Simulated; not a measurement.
# MoS₂: electron bands

MoS₂ in the hexagonal space group P6₃/mmc, a = 3.109 Å and c = 11.711 Å. These bands were computed with PBEsol (a plane-wave cutoff of 420 eV and 12 × 12 × 2 k-points). Dots are the computed points. Zero is the top of the valence band.

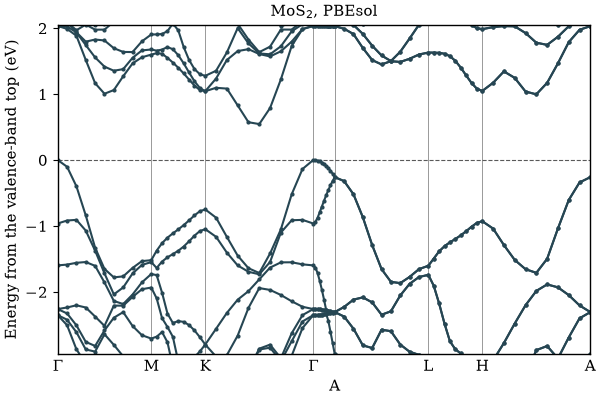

Along this path the valence-band top lies at Γ and the conduction-band bottom between K and Γ (about 50 % of the way from K). That makes an indirect gap of 0.55 eV. Vertical transitions start at 1.79 eV, at K. PBEsol as a rule gives too small a gap, so the measured one is probably larger. The run leaves out spin–orbit coupling, which splits some of these bands by up to a few tenths of an eV.

| point | highest filled (eV) | lowest empty (eV) | difference (eV) |
| --- | --- | --- | --- |
| Γ | 0.00 | 2.03 | 2.03 |
| M | −1.52 | 1.60 | 3.12 |
| K | −0.75 | 1.04 | 1.79 |
| A | −0.26 | 2.03 | 2.29 |
| L | −1.60 | 1.63 | 3.23 |
| H | −0.93 | 1.05 | 1.98 |

Run time: 5.5 s on 1 × NVIDIA H100 80GB HBM3 (shared by up to 6 runs) with 2 threads of AMD EPYC 7R13 (Zen 3), shared host (SCF and bands, PBEsol, MoS2, 6 atoms, k-mesh 12×12×2, cutoff 420 eV).
